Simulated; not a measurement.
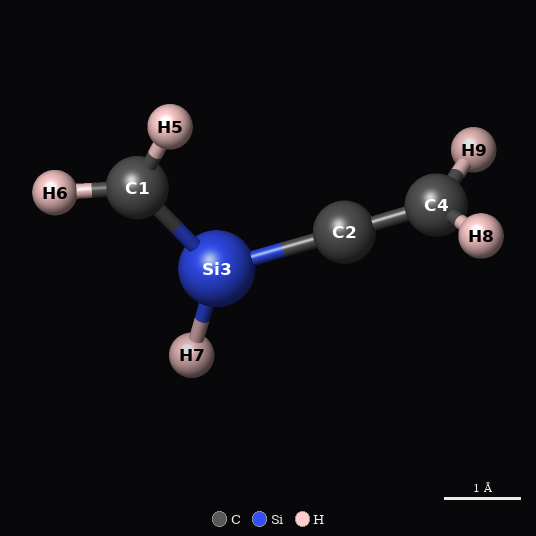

The view is orthographic, and the bar gives the scale. The species has charge +1 and is a spin singlet. Computed geometry: PBE0-D4/def2-TZVP optimisation. No frequency run is at hand to confirm it as a minimum.

Reconstruct the coordinates (Å) as seen: x to the right, y up, z towards the viewer, origin at the mean of the atomic positions.

```xyz
9
C3H5Si
C   -1.86   0.39   0.42
C    0.87  -0.20  -0.21
Si  -0.81  -0.68  -0.47
C    2.08   0.16  -0.01
H   -1.43   1.19   1.01
H   -2.95   0.32   0.44
H   -1.14  -1.82  -1.33
H    2.67  -0.25   0.81
H    2.57   0.89  -0.66
```

Timing: the PBE0-D4/def2-TZVP run behind this (9 atoms in its input) took 43 s of wall time on 2 threads of Intel Xeon Platinum 8259CL. The host was shared, and the program was a development build.
